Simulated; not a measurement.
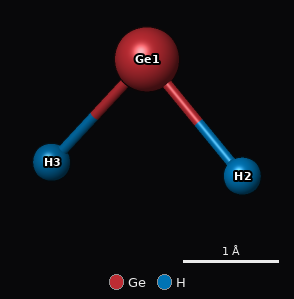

GeH₂, before the relaxation. The picture is a ball-and-stick view, seen at a tilt.

Method: RKS PBE0-D4/def2-TZVP.

Input
```yaml
crystal:
  periodic: [false, false, false]
  atoms:
    - {symbol: Ge, position_ang: [-0.595300, 0.423190, -0.275320]}
    - {symbol: H, position_ang: [0.781140, 0.707120, 0.503840]}
    - {symbol: H, position_ang: [-0.185840, -1.130300, -0.228530]}
basis:
  gaussian: {orbitals: def2-TZVP}
hamiltonian: {xc: pbe0, dispersion: d4}
relax: {f_tol: 0.005, max_steps: 200}
```

Predict the outcome.

After 2 accepted moves (3 points after the start) the energy has fallen by 1.20 kJ/mol. Largest force component: 0.35 eV/Å at the start, 0.0034 eV/Å at the end. The line search rejected the trial step at point 1 of the run, counted from 0. The largest moves after the best rigid fit, 0.037 Å, are those of H2 and H3. By element the largest moves are H 0.037 Å, Ge 0.033 Å. Among the contacts that change: Ge1–H2 1.607 → 1.594 Å. Among the angles between lasting bonds that change: H2–Ge1–H3 86.5° → 90.6°.

Final geometry:

```xyz
3

Ge   -0.5701    0.4051   -0.2637
H     0.7830    0.7436    0.5090
H    -0.2129   -1.1487   -0.2453
```

Run time: the PBE0-D4/def2-TZVP relaxation behind this (3 atoms in its input) took 2.8 s of wall time on 2 threads (processor not recorded). The program was a development build.
